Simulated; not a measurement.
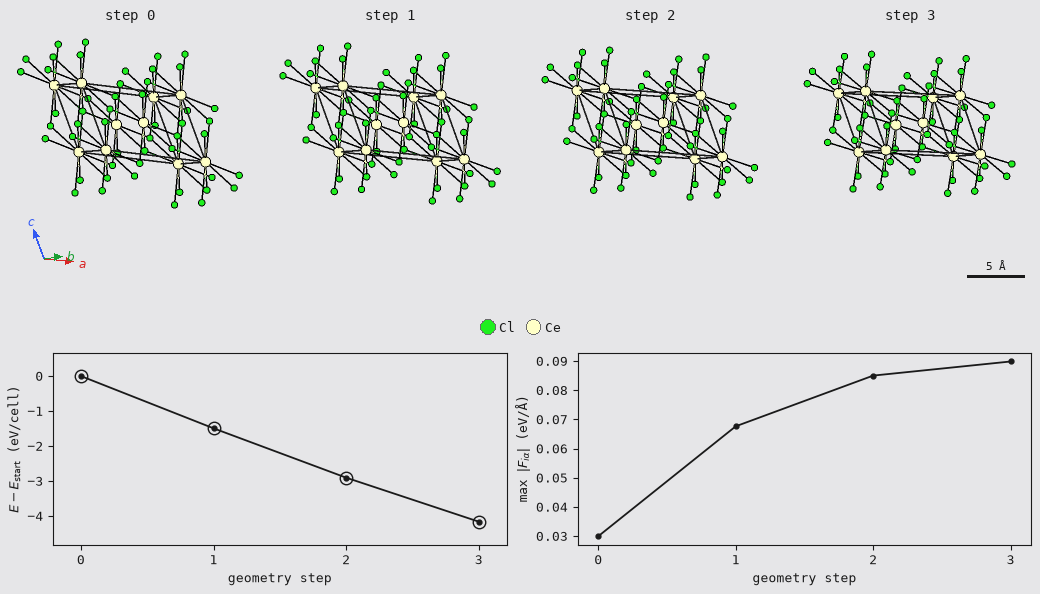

Frames of a relaxation of a crystal of CeCl₂ (a generated structure, set up in I4/mmm), marked on the history of the run. A ball-and-stick model of the cell of the calculation, seen from a free direction.

These are results of DFT, PAW plane waves, r2SCAN (with Hubbard U), not measurements. (plane-wave cutoff 500 eV; k-point mesh 4 × 4 × 4; occupations fermi dirac; smearing width 0.0302 eV; collinear spin; U = 6.36 eV on Ce f; cell and atoms relaxed; at most 40 steps)

What happens along the run?

Answer. The run was cut off at its time limit before the relaxation converged, so the last structure is only a point on the way. The largest moves relative to the cell, 0.013 Å, are those of Cl atoms. Ce stays in place. The drawn cell changes as follows: a 9.173 → 8.644 Å (−5.8 %), b 4.596 → 4.572 Å (−0.5 %), c 6.472 → 5.760 Å (−11.0 %), α 110.8° → 113.4°, β 110.5° → 104.4°, γ 75.5° → 74.7°; the volume changes by −15.9 %. Among the contacts that change: Ce–Cl 3.621 → 3.295 Å. Bond angles that change, for instance: Ce–Cl–Ce 78.8° → 87.9°, Ce–Cl–Ce 78.8° → 87.1°, Ce–Cl–Ce 126.7° → 121.5°. The space group (tolerance 0.01 Å) goes from I4/mmm (No. 139) to Immm (No. 71). After 3 geometry steps the energy has fallen by 4.162 eV per cell of the calculation. The largest force component goes from 0.03 to 0.09 eV/Å. Pressure: −7.12 GPa at the start and −6.27 GPa at the end. From step 0 to 1: volume −4.7 %, energy −1.493 eV per cell of the calculation. From step 1 to 2: volume −5.9 %, energy −1.411 eV per cell of the calculation. From step 2 to 3: volume −6.2 %, energy −1.257 eV per cell of the calculation.

Run time: the run behind this (6 atoms in its input) was stopped at its time limit after 10 min of wall time on one thread of Intel Xeon 6975P-C (Granite Rapids), with a peak memory of 1.7 GiB. Launch command: `dft run input.yaml --threads 1 --pin off --max-ram 2560MiB --backend cpu --events-out ev --progress --plain --runs-dir out`. The host was shared, and the program was a development build.
